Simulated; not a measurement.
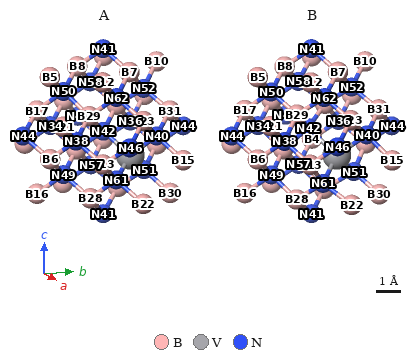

Two geometries of a defect cell of composition B₃₁VN₃₂ (cell charge +2), drawn at one scale. One is the start of a relaxation, the other its converged end. Style: ball-and-stick. Shown: the atoms within 4.2 Å of the atom that moves most (axes of the cell of the calculation (origin shifted)), slightly off an axis.

Computed with DFT, PBEsol, PAW, plane waves. Set-up: plane-wave cutoff 420 eV; k-point mesh 1 × 1 × 1; mesh shifted by (0.25, 0.25, 0.25); no spin polarisation; atoms relaxed in a fixed cell; force threshold 0.03 eV/Å; at most 80 steps.

Question: Which geometry has the lower energy?

Answer: Structure B is the relaxed one. The atoms of the start lie slightly off their symmetric places, so part of the fall in energy undoes that. The largest moves, 0.21 Å, are those of N atoms. Largest moves by element: N 0.21 Å, B 0.11 Å, V 0.07 Å. The cell stays as it was. Near-neighbour distances that change, for instance: N–V 1.538 → 1.743 Å, N–V 1.579 → 1.760 Å, N–V 1.592 → 1.743 Å, B–N 1.634 → 1.556 Å. Among the angles between lasting bonds that change: N–B–N 111.8° → 102.0°, B–N–V 109.5° → 100.5°, B–N–V 109.0° → 100.5°. After 4 geometry steps the energy has fallen by 5.799 eV per cell of the calculation. Largest force component: 8 eV/Å at the start, 0.018 eV/Å at the end. The run took 18 s on 7 threads of Arm Neoverse-V2, peak memory 0.91 GiB.

Limits of the set-up: the periodic images lie only 7.2 Å apart, so the values are limited by the cell's size; the cell is charged, on a uniform background, and energies carry no finite-size correction.
